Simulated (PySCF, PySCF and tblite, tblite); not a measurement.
**C3H8BGaO: a path driven as ring inversion, and NMR exchange**

Aim: the barrier and rate of ring inversion in C3H8BGaO (`B1CC[CH2][GaH][O]1`), and what it does to NMR lines.

Programs: PySCF 2.14.0 with density-fitted response routines of our own, and tblite 0.8.0. All values are computed, except where a source is named. Atoms count from 0 throughout.

## 1. The molecule as given

14 atoms, charge 0, multiplicity 1; geometry from: force field or distance geometry start.

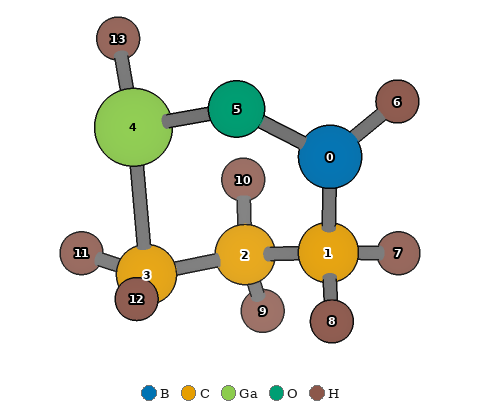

The starting geometry (boron blue, carbon amber, gallium green, oxygen teal, hydrogen brown), atoms numbered.

## 2. GFN2-xTB relaxation, start minimum

What the job is given:

```
{"job": {"xc": "GFN2-xTB", "basis": "xTB", "kind": "relax"}, "charge": 0, "multiplicity": 1}
B      1.416400     0.913700     0.477800
C      1.192800    -0.524100    -0.167200
C     -0.180700    -0.743100    -0.674400
C     -1.247500    -0.947100     0.299400
Ga    -1.289700     1.161600     0.835000
O      0.304000     1.595300     1.172900
H      2.159400     1.640300    -0.107600
H      1.893700    -0.616900    -1.031000
H      1.520300    -1.329300     0.556600
H     -0.154600    -1.625700    -1.358200
H     -0.445800     0.169500    -1.279500
H     -2.281000    -0.778500     0.033800
H     -1.006700    -1.094900     1.358100
H     -1.881300     2.178600    -0.137800
```

The run is started by

```bash
$ OMP_NUM_THREADS=1 python ens_run.py task.json out
```

The driver reads the study from task.json and runs its stages one after another.

The program printed:

```text
step      E/eV     max force
  0    -461.64368    4.263
  1    -462.29956    2.416
  2    -462.62273    3.063
  3    -462.88874    1.545
  4    -463.10936    1.769
  5    -463.21210    0.864
  6    -463.31981    0.848
  7    -463.37670    0.524
  8    -463.40654    0.576
  9    -463.43677    0.539
 10    -463.46311    0.407
 11    -463.48000    0.358
 12    -463.49476    0.330
 13    -463.51241    0.389
 14    -463.53393    0.465
 15    -463.55653    0.432
 16    -463.57893    0.471
 17    -463.60522    0.485
 18    -463.63810    0.469
 19    -463.67273    0.385
 20    -463.69747    0.477
 21    -463.71479    0.397
 22    -463.73331    0.281
 23    -463.74669    0.296
 24    -463.75908    0.266
 25    -463.77680    0.390
 26    -463.80189    0.453
 27    -463.80980    0.549
 28    -463.83981    0.358
 29    -463.84908    0.219
 30    -463.85815    0.187
 31    -463.86243    0.200
 32    -463.86846    0.150
 33    -463.87035    0.116
 34    -463.87192    0.099
 35    -463.87306    0.076
 36    -463.87409    0.084
 37    -463.87501    0.097
 38    -463.87606    0.091
 39    -463.87708    0.080
 40    -463.87787    0.061
 41    -463.87847    0.063
 42    -463.87907    0.056
 43    -463.87971    0.067
 44    -463.88027    0.059
 45    -463.88070    0.054
 46    -463.88110    0.046
 47    -463.88153    0.048
 48    -463.88195    0.048
 49    -463.88224    0.043
 50    -463.88251    0.043
 51    -463.88284    0.050
 52    -463.88321    0.056
 53    -463.88350    0.045
 54    -463.88370    0.036
 55    -463.88387    0.034
 56    -463.88409    0.040
 57    -463.88436    0.061
 58    -463.88468    0.071
 59    -463.88500    0.058
 60    -463.88532    0.039
 61    -463.88565    0.052
 62    -463.88602    0.065
 63    -463.88646    0.070
 64    -463.88696    0.057
 65    -463.88745    0.062
 66    -463.88783    0.056
 67    -463.88807    0.038
 68    -463.88825    0.034
 69    -463.88840    0.031
 70    -463.88853    0.028
 71    -463.88864    0.029
 72    -463.88878    0.031
 73    -463.88898    0.041
 74    -463.88923    0.040
 75    -463.88948    0.041
 76    -463.88970    0.046
 77    -463.88992    0.043
 78    -463.89020    0.043
 79    -463.89049    0.039
 80    -463.89069    0.025
 81    -463.89078    0.023
 82    -463.89084    0.021
 83    -463.89092    0.020
 84    -463.89101    0.021
 85    -463.89109    0.022
 86    -463.89114    0.019
 87    -463.89118    0.018
 88    -463.89121    0.017
 89    -463.89125    0.012
 90    -463.89128    0.012
 91    -463.89129    0.010
 92    -463.89130    0.008
 93    -463.89132    0.009
 94    -463.89134    0.009
 95    -463.89135    0.006
 96    -463.89136    0.006
 97    -463.89136    0.006
 98    -463.89137    0.005
 99    -463.89137    0.005
100    -463.89137    0.003
101    -463.89137    0.003
102    -463.89137    0.003
103    -463.89137    0.005
104    -463.89138    0.003
105    -463.89138    0.002
```

Hardware: 1 thread of Arm Neoverse N1, shared host.

Relaxing gained 2.248 eV and moved the atoms by 0.55 Å on average (rms).

## 3. Relaxed scan, ring torsion 0 driven

What the job is given:

```
{"job": {"xc": "GFN2-xTB", "basis": "xTB", "coordinate": [["t", [5, 0, 1, 2], 1.0]], "kind": "drive"}, "charge": 0, "multiplicity": 1}
B      1.407388     1.088056     0.143555
C      1.220156    -0.479262    -0.155701
C     -0.141112    -0.877823    -0.749368
C     -1.332774    -0.671751     0.204253
Ga    -1.319248     1.327514     0.674701
O      0.360538     1.869330     0.410552
H      2.489526     1.565459     0.156439
H      2.002781    -0.836507    -0.828290
H      1.363714    -1.017221     0.787318
H     -0.109561    -1.933817    -1.041592
H     -0.303110    -0.294082    -1.663838
H     -2.261393    -1.000768    -0.270539
H     -1.195308    -1.266997     1.113179
H     -2.182276     2.527395     1.197165
```

The program printed:

```text
point  coordinate     E/eV
  0     13.800     -463.88186
  1      0.400     -463.85864
  2    -13.100     -463.81103
  3    -26.500     -463.74341
```

Hardware: 1 thread of Arm Neoverse N1, shared host.

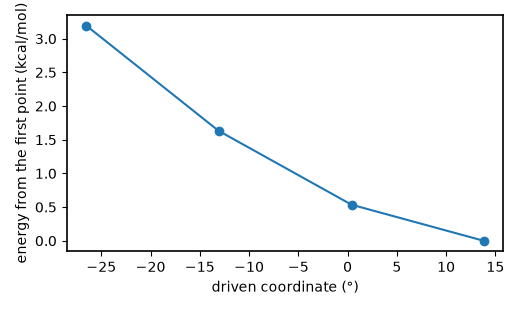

Energy along the scan.

## 4. Relaxed scan, ring torsion 1 driven

What the job is given:

```
{"job": {"xc": "GFN2-xTB", "basis": "xTB", "coordinate": [["t", [0, 1, 2, 3], 1.0]], "kind": "drive"}, "charge": 0, "multiplicity": 1}
B      1.409065     1.086936     0.139939
C      1.221667    -0.480238    -0.160160
C     -0.139136    -0.878925    -0.754925
C     -1.331895    -0.672256     0.197221
Ga    -1.317976     1.327169     0.666948
O      0.361990     1.868939     0.403887
H      2.491610     1.563242     0.157451
H      2.004884    -0.837750    -0.831971
H      1.364772    -1.017916     0.783110
H     -0.107814    -1.935114    -1.046660
H     -0.300114    -0.295362    -1.669679
H     -2.260131    -1.001529    -0.278332
H     -1.195153    -1.267048     1.106541
H     -2.180353     2.527855     1.188249
```

The program printed:

```text
point  coordinate     E/eV
  0    -53.400     -463.87077
  1    -40.400     -463.81643
  2    -27.200     -463.74045
  3    -13.700     -463.67663
  4     -0.100     -463.63932
  5     13.400     -463.64554
  6     26.800     -463.66753
  7     39.900     -463.68768
  8     53.400     -463.86338
  9     66.200     -463.89061
```

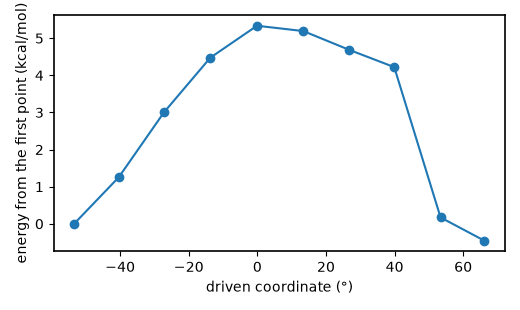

Energy along the scan.

## 5. Nudged elastic band, leg 1

What the job is given:

```
{"job": {"xc": "GFN2-xTB", "basis": "xTB", "kind": "neb"}, "charge": 0, "multiplicity": 1}
B      1.407388     1.088056     0.143555
C      1.220156    -0.479262    -0.155701
C     -0.141112    -0.877823    -0.749368
C     -1.332774    -0.671751     0.204253
Ga    -1.319248     1.327514     0.674701
O      0.360538     1.869330     0.410552
H      2.489526     1.565459     0.156439
H      2.002781    -0.836507    -0.828290
H      1.363714    -1.017221     0.787318
H     -0.109561    -1.933817    -1.041592
H     -0.303110    -0.294082    -1.663838
H     -2.261393    -1.000768    -0.270539
H     -1.195308    -1.266997     1.113179
H     -2.182276     2.527395     1.197165
```

The program printed:

```text
image   E - E0 / eV
  0       0.0000
  1       0.0201
  2       0.1256
  3       0.2501
  4       0.1976
  5       0.0716
  6       0.0000
```

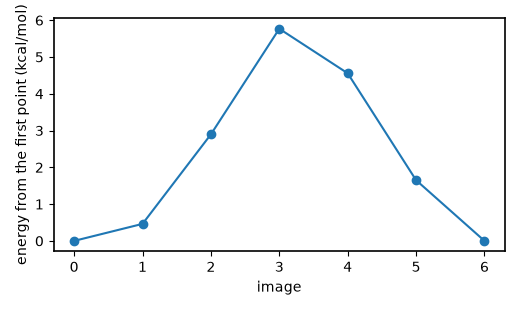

Energy along the band.

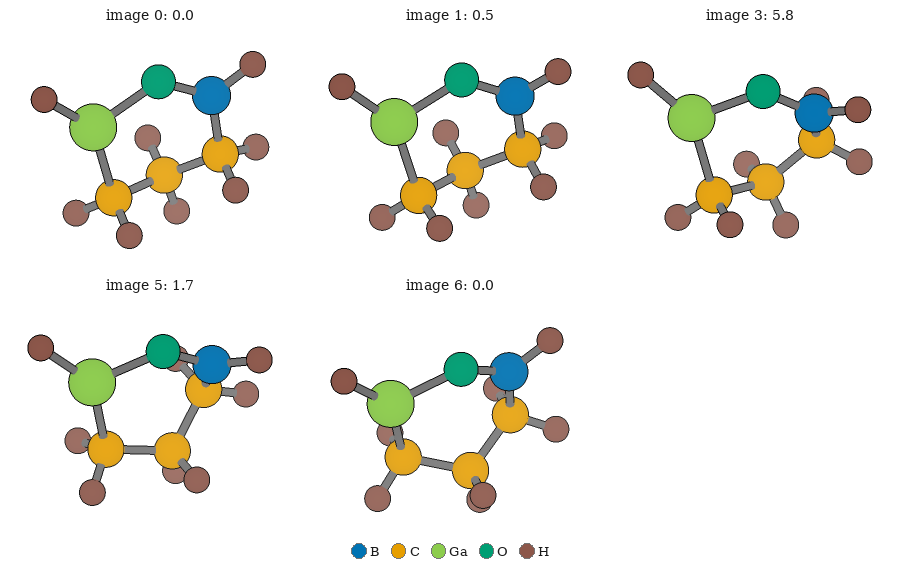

Images along the band, with energies in kcal/mol.

## 6. Saddle search, leg 1

What the job is given:

```
{"job": {"xc": "GFN2-xTB", "basis": "xTB", "kind": "saddle"}, "charge": 0, "multiplicity": 1}
B      1.371481     0.846852     0.615799
C      1.209985    -0.310244    -0.486436
C     -0.158993    -1.035687    -0.627866
C     -1.313183    -0.582419     0.288670
Ga    -1.302116     1.463444     0.441122
O      0.418149     1.765937     0.768230
H      2.359447     0.930666     1.259334
H      1.415211     0.197831    -1.434828
H      1.991297    -1.063388    -0.380261
H      0.003528    -2.099367    -0.430880
H     -0.498588    -0.958065    -1.665174
H     -2.249949    -1.029679    -0.050763
H     -1.123525    -0.923920     1.313960
H     -2.122743     2.798039     0.389093
```

The program printed:

```text
step      E/eV     max force
  0    -463.64124   0.0127
  1    -463.64005   0.0460
  2    -463.64060   0.0167
  3    -463.64011   0.0269
  4    -463.64014   0.0022
lowest wavenumbers (cm-1): -137.3 140.1 168.4 206.2 299.9 338.2
```

Hardware: 1 thread of Arm Neoverse N1, shared host.

Point group C1; 1 imaginary mode, 137i cm⁻¹, carried by C1, H7, H8, C2. Steps downhill from it reached both ends.

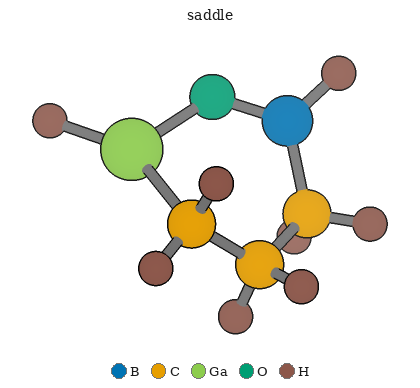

The saddle point.

## 7. Shieldings, start: PBE/pcSseg-1

What the job is given:

```
{"job": {"kind": "nmr", "xc": "PBE", "basis": "pcSseg-1", "pop": false}, "charge": 0, "multiplicity": 1}
B      1.407388     1.088056     0.143555
C      1.220156    -0.479262    -0.155701
C     -0.141112    -0.877823    -0.749368
C     -1.332774    -0.671751     0.204253
Ga    -1.319248     1.327514     0.674701
O      0.360538     1.869330     0.410552
H      2.489526     1.565459     0.156439
H      2.002781    -0.836507    -0.828290
H      1.363714    -1.017221     0.787318
H     -0.109561    -1.933817    -1.041592
H     -0.303110    -0.294082    -1.663838
H     -2.261393    -1.000768    -0.270539
H     -1.195308    -1.266997     1.113179
H     -2.182276     2.527395     1.197165
```

The program printed:

```text
coarse grid: 53096 points
cycle   1  E = -2142.9914857065  dE =  2.177e-02  |g| = 1.633e+00  |ddm| = 3.523e+00
cycle   2  E = -2140.0865467658  dE =  2.905e+00  |g| = 3.576e+00  |ddm| = 3.467e+00
cycle   3  E = -2143.0999414292  dE = -3.013e+00  |g| = 1.088e+00  |ddm| = 3.115e+00
cycle   4  E = -2143.3151912263  dE = -2.152e-01  |g| = 2.003e-01  |ddm| = 6.991e-01
cycle   5  E = -2143.3223921082  dE = -7.201e-03  |g| = 1.341e-01  |ddm| = 4.160e-01
cycle   6  E = -2143.3272235999  dE = -4.831e-03  |g| = 5.065e-02  |ddm| = 1.935e-01
cycle   7  E = -2143.3278441217  dE = -6.205e-04  |g| = 1.362e-02  |ddm| = 6.188e-02
cycle   8  E = -2143.3278895136  dE = -4.539e-05  |g| = 2.783e-03  |ddm| = 1.548e-02
cycle   9  E = -2143.3278913415  dE = -1.828e-06  |g| = 7.585e-04  |ddm| = 3.719e-03
final grid: 112312 points
cycle  10  E = -2143.3279047508  dE =  1.158e-07  |g| = 1.231e-03  |ddm| = 3.011e-03
cycle  11  E = -2143.3279039903  dE =  7.605e-07  |g| = 2.185e-03  |ddm| = 3.234e-03
cycle  12  E = -2143.3279051114  dE = -1.121e-06  |g| = 2.979e-04  |ddm| = 2.082e-03
cycle  13  E = -2143.3279051297  dE = -1.836e-08  |g| = 6.966e-05  |ddm| = 2.613e-04
cycle  14  E = -2143.3279051307  dE = -9.704e-10  |g| = 1.309e-05  |ddm| = 6.341e-05
converged SCF energy = -2143.3279051307

GIAO shielding tensors (ppm)
atom      isotropic    diamagn.    paramagn.     s11        s22        s33       span
  0 B       42.896     192.134    -149.237     -3.774     42.768     89.695     93.469
  1 C      154.126     253.150     -99.024    130.817    162.620    168.942     38.125
  2 C      155.111     247.391     -92.279    143.119    157.998    164.217     21.098
  3 C      148.629     252.258    -103.629    138.432    143.454    164.002     25.569
  4 Ga    1237.619    2638.686   -1401.067    941.960   1245.412   1525.485    583.525
  5 O       23.719     399.669    -375.950   -181.564   -117.499    370.221    551.786
  6 H       25.279      28.768      -3.490     23.660     23.824     28.352      4.692
  7 H       30.139      31.101      -0.961     25.887     28.249     36.282     10.395
  8 H       31.009      32.108      -1.100     27.627     30.024     35.375      7.748
  9 H       29.417      30.474      -1.057     23.173     28.568     36.511     13.338
 10 H       29.717      31.942      -2.225     26.392     28.593     34.166      7.774
 11 H       29.710      29.748      -0.038     25.248     28.160     35.722     10.474
 12 H       30.279      30.991      -0.713     26.590     28.871     35.375      8.785
 13 H       25.026      26.602      -1.576     18.779     19.850     36.450     17.672
```

Wall time 46 s (1 thread of Arm Neoverse N1, shared host); peak memory 0.76 GiB.

In short: HOMO -5.62 eV, LUMO -2.12 eV; dipole 2.44 D.

## 8. Shieldings, saddle of leg 1: PBE/pcSseg-1

What the job is given:

```
{"job": {"kind": "nmr", "xc": "PBE", "basis": "pcSseg-1", "pop": false}, "charge": 0, "multiplicity": 1}
B      1.367440     0.826480     0.636783
C      1.203248    -0.294861    -0.502851
C     -0.155018    -1.044024    -0.621088
C     -1.308752    -0.578966     0.289205
Ga    -1.292537     1.468501     0.423062
O      0.423817     1.756109     0.788696
H      2.339122     0.876724     1.307121
H      1.362699     0.252327    -1.438598
H      2.001834    -1.035866    -0.450740
H      0.022120    -2.099871    -0.397044
H     -0.498541    -0.997074    -1.659215
H     -2.246154    -1.033489    -0.038045
H     -1.112814    -0.902364     1.319390
H     -2.106463     2.806374     0.343325
```

The program printed:

```text
coarse grid: 53096 points
cycle   1  E = -2142.9823148889  dE =  2.383e-02  |g| = 1.635e+00  |ddm| = 3.538e+00
cycle   2  E = -2140.3569292838  dE =  2.625e+00  |g| = 3.575e+00  |ddm| = 3.363e+00
cycle   3  E = -2143.1193903259  dE = -2.762e+00  |g| = 1.020e+00  |ddm| = 2.970e+00
cycle   4  E = -2143.3107381544  dE = -1.913e-01  |g| = 1.748e-01  |ddm| = 7.161e-01
cycle   5  E = -2143.3144805993  dE = -3.742e-03  |g| = 1.283e-01  |ddm| = 3.845e-01
cycle   6  E = -2143.3192969390  dE = -4.816e-03  |g| = 4.181e-02  |ddm| = 1.775e-01
cycle   7  E = -2143.3196985362  dE = -4.016e-04  |g| = 1.259e-02  |ddm| = 4.990e-02
cycle   8  E = -2143.3197360365  dE = -3.750e-05  |g| = 2.739e-03  |ddm| = 1.340e-02
cycle   9  E = -2143.3197378841  dE = -1.848e-06  |g| = 7.198e-04  |ddm| = 3.734e-03
final grid: 112312 points
cycle  10  E = -2143.3198382628  dE =  2.188e-07  |g| = 1.384e-03  |ddm| = 2.513e-03
cycle  11  E = -2143.3198368192  dE =  1.444e-06  |g| = 3.073e-03  |ddm| = 3.211e-03
cycle  12  E = -2143.3198386367  dE = -1.817e-06  |g| = 4.162e-04  |ddm| = 2.165e-03
cycle  13  E = -2143.3198386737  dE = -3.709e-08  |g| = 6.083e-05  |ddm| = 3.766e-04
cycle  14  E = -2143.3198386745  dE = -7.594e-10  |g| = 1.300e-05  |ddm| = 6.167e-05
converged SCF energy = -2143.3198386745

GIAO shielding tensors (ppm)
atom      isotropic    diamagn.    paramagn.     s11        s22        s33       span
  0 B       43.804     192.609    -148.805      2.440     37.972     90.999     88.559
  1 C      157.652     252.308     -94.656    147.369    154.934    170.653     23.284
  2 C      162.987     245.139     -82.152    154.625    165.950    168.385     13.761
  3 C      151.738     252.003    -100.264    136.383    155.254    163.578     27.196
  4 Ga    1254.528    2639.152   -1384.624    991.348   1231.004   1541.231    549.882
  5 O      -10.309     400.763    -411.072   -246.784    -87.818    303.675    550.459
  6 H       25.391      29.104      -3.713     23.737     24.029     28.407      4.670
  7 H       30.993      31.533      -0.540     27.597     28.642     36.740      9.143
  8 H       29.845      31.146      -1.300     25.111     28.491     35.934     10.823
  9 H       29.286      30.254      -0.968     22.935     29.041     35.883     12.949
 10 H       29.786      30.805      -1.019     24.369     29.019     35.969     11.600
 11 H       29.880      29.699       0.181     25.109     28.480     36.051     10.942
 12 H       30.660      31.044      -0.385     26.063     28.983     36.933     10.869
 13 H       24.926      26.750      -1.825     18.518     19.752     36.506     17.988
```

Run time: 45 s. Hardware: 1 thread of Arm Neoverse N1, shared host; peak memory 0.77 GiB.

In short: HOMO -5.80 eV, LUMO -2.12 eV; dipole 2.37 D.

## 9. Kinetics and line shapes

What the job is given:

```
{"job": {"smiles": "B1CC[CH2][GaH][O]1", "charge": 0, "mult": 1, "motion": "ring", "what": "6-membered ring", "atoms": [0, 1, 2, 3, 4, 5], "ring": [0, 1, 2, 3, 4, 5], "study": "path", "level": {"kind": "nmr", "xc": "PBE", "basis": "pcSseg-1"}, "fields": [90, 300, 800], "first": 0, "seed": 433, "kind": "path"}, "charge": 0, "multiplicity": 1}
B      1.407388     1.088056     0.143555
C      1.220156    -0.479262    -0.155701
C     -0.141112    -0.877823    -0.749368
C     -1.332774    -0.671751     0.204253
Ga    -1.319248     1.327514     0.674701
O      0.360538     1.869330     0.410552
H      2.489526     1.565459     0.156439
H      2.002781    -0.836507    -0.828290
H      1.363714    -1.017221     0.787318
H     -0.109561    -1.933817    -1.041592
H     -0.303110    -0.294082    -1.663838
H     -2.261393    -1.000768    -0.270539
H     -1.195308    -1.266997     1.113179
H     -2.182276     2.527395     1.197165
```

The program printed:

```text
stationary points (kcal/mol above the start)
  n  kind          group   xTB      DFT    lowest mode
  0  minimum      C1       0.00     0.00      79.8
  1  saddle       C1       5.79     5.09    -137.3
  2  minimum      C1       0.00     0.00      80.2

GFN2-xTB energies: T/K, barrier G, reaction G (kcal/mol), k forward, k back (1/s)
 150.00     5.93     0.00   1.41e+04   1.42e+04
 200.00     6.01     0.00   2.28e+06    2.3e+06
 250.00     6.09     0.00   4.93e+07   4.96e+07
 298.15     6.19     0.00   3.63e+08   3.65e+08
 350.00     6.30     0.00    1.7e+09    1.7e+09
 400.00     6.42     0.00   5.17e+09   5.19e+09
 500.00     6.69     0.00   2.49e+10    2.5e+10

PBE/pcSseg-1 + D3(BJ) energies: T/K, barrier G, reaction G (kcal/mol), k forward, k back (1/s)
 150.00     5.23     0.00   1.48e+05   1.49e+05
 200.00     5.31     0.00   1.33e+07   1.34e+07
 250.00     5.39     0.00   2.02e+08   2.03e+08
 298.15     5.49     0.00   1.18e+09   1.19e+09
 350.00     5.60     0.00   4.65e+09   4.67e+09
 400.00     5.72     0.00   1.25e+10   1.25e+10
 500.00     5.99     0.00   5.04e+10   5.05e+10
```

Hardware: 1 thread of Arm Neoverse N1, shared host.

Barriers by level (kcal/mol; entropies in cal/(mol K)). Zero-point and thermal terms come from xTB in every row. ΔG‡ leaves symmetry out; the rate counts equivalent paths (a factor of 2); effective ΔG‡, where given, is the barrier that would give that rate by Eyring's equation alone:

| level | ΔE‡ | with zero-point | ΔH‡ | ΔS‡ | ΔG‡ (298 K) | ΔE of reaction | k at 298 K (1/s) | effective ΔG‡ |
| --- | --- | --- | --- | --- | --- | --- | --- | --- |
| GFN2-xTB | 5.79 | 5.81 | 5.39 | -2.7 | 6.19 | 0.00 | 3.6e+08 | 5.78 |
| PBE/pcSseg-1 + D3(BJ) | 5.09 | 5.11 | 4.69 | -2.7 | 5.49 | 0.00 | 1.2e+09 | 5.08 |

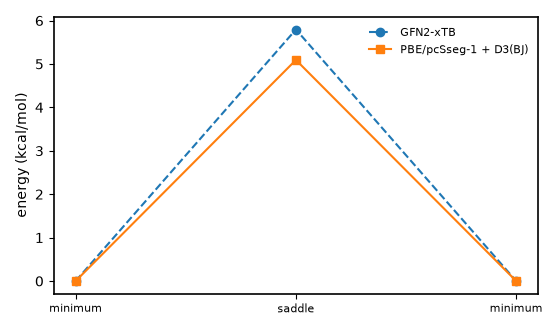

The xTB stationary points, at both levels.

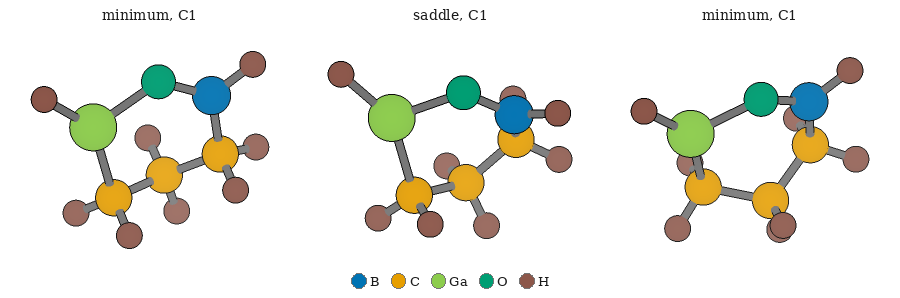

The stationary points in order.

Sites that the driver pairs across this motion, and where their lines would merge (no couplings; faster rotations or exchange between molecules can average them sooner):

| nucleus | sites: shielding (ppm) | proton frequency (MHz) | spread (Hz) | coalescence (K) | lines at 298 K |
| --- | --- | --- | --- | --- | --- |
| ¹H | H7: 30.14; H8: 31.01 | 90 | 78 | 109 | 1 |
| ¹H | H7: 30.14; H8: 31.01 | 300 | 261 | 114 | 1 |
| ¹H | H7: 30.14; H8: 31.01 | 800 | 695 | 120 | 1 |
| ¹H | H11: 29.71; H12: 30.28 | 90 | 51 | 107 | 1 |
| ¹H | H11: 29.71; H12: 30.28 | 300 | 170 | 112 | 1 |
| ¹H | H11: 29.71; H12: 30.28 | 800 | 454 | 117 | 1 |
| ¹H | H9: 29.42; H10: 29.72 | 90 | 27 | 104 | 1 |
| ¹H | H9: 29.42; H10: 29.72 | 300 | 90 | 110 | 1 |
| ¹H | H9: 29.42; H10: 29.72 | 800 | 240 | 114 | 1 |

## 10. Results

```
                       quantity                              value
barrier (PBE/pcSseg-1 + D3(BJ))   ΔE‡ 5.1, ΔG‡(298 K) 5.5 kcal/mol
             barrier (GFN2-xTB)                   ΔE‡ 5.8 kcal/mol
                  rate at 298 K                        1.2e+09 s⁻¹
                end of the path  the start, renumbered or mirrored
           coalescence of ¹H H7                   120 K at 800 MHz
```

In words: DFT puts the top 5.1 kcal/mol above the start (xTB: 5.8); the rate from the DFT barrier is 1.2e+09 s⁻¹ at 298 K. An error of 1.4 kcal/mol changes that rate tenfold. The ¹H lines of H7 and its partners, 695 Hz apart at 800 MHz, merge at 120 K, so by this path alone the exchange at 298 K is fast for them; other paths were not followed.
